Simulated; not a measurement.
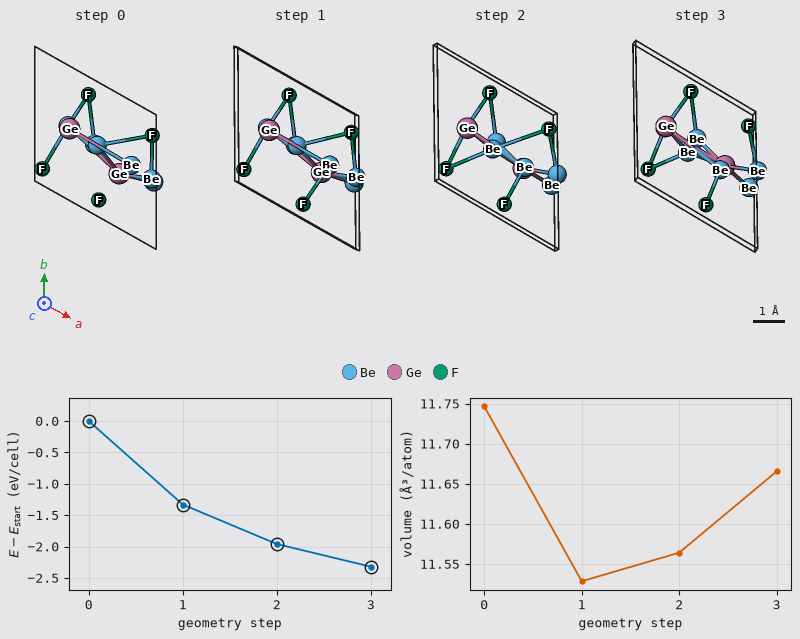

Frames of a relaxation of crystalline Be3GeF2 (a generated structure, set up in P1) (coarse preliminary run), marked on the history of the run. Style: ball-and-stick. Shown: the cell of the calculation, along the c axis.

Computed with DFT PBE, scalar-relativistic, plane waves, PAW. Set-up: plane-wave cutoff 420 eV; k-point mesh 6 × 6 × 4; occupations gaussian; smearing width 0.2 eV; no spin polarisation; cell and atoms relaxed; force threshold 0.025 eV/Å; at most 60 steps.

Describe the path.

The run was cut off at its time limit before the relaxation converged, so the last structure is only a point on the way. After 3 geometry steps the energy has fallen by 2.320 eV per cell of the calculation. The largest force component goes from 2 to 0.76 eV/Å. The pressure goes from 3.49 to 1.30 GPa. The largest moves relative to the cell, 0.43 Å, are those of Be atoms. By element the largest moves are Be 0.43 Å, F 0.36 Å, Ge 0.34 Å. Cell: a 4.569 → 4.582 Å (+0.3 %), b 4.626 → 4.677 Å (+1.1 %), c 8.019 → 7.923 Å (−1.2 %), α 107.3° → 105.1°, β 90.9° → 90.6°, γ 117.7° → 120.0°. Volume −0.7 %. Near-neighbour distances that change, for instance: Be–F 2.094 → 1.544 Å, Be–Ge 2.780 → 2.310 Å, Be–F 1.970 → 2.437 Å, Be–F 2.078 → 1.714 Å. New bonds form: Be–F (2.08 → 1.71 Å), Be–F (2.09 → 1.54 Å). Bond angles that change, for instance: Ge–Be–Ge 152.9° → 176.5°, Be–Ge–Be 152.9° → 176.5°, Be–Ge–Be 101.9° → 116.6°. The space group stays P1 (No. 1). Cost: 4.1 min on 1 thread of Arm Neoverse V2, on a shared host, peak memory 0.62 GiB. From step 0 to 1: a Ge atom moves most (0.19 Å), volume −1.9 %, energy −1.330 eV per cell of the calculation. From step 1 to 2: Be atoms move most (0.20 Å), volume +0.3 %, energy −0.629 eV per cell of the calculation. From step 2 to 3: a Be atom moves most (0.19 Å), volume +0.9 %, energy −0.361 eV per cell of the calculation.
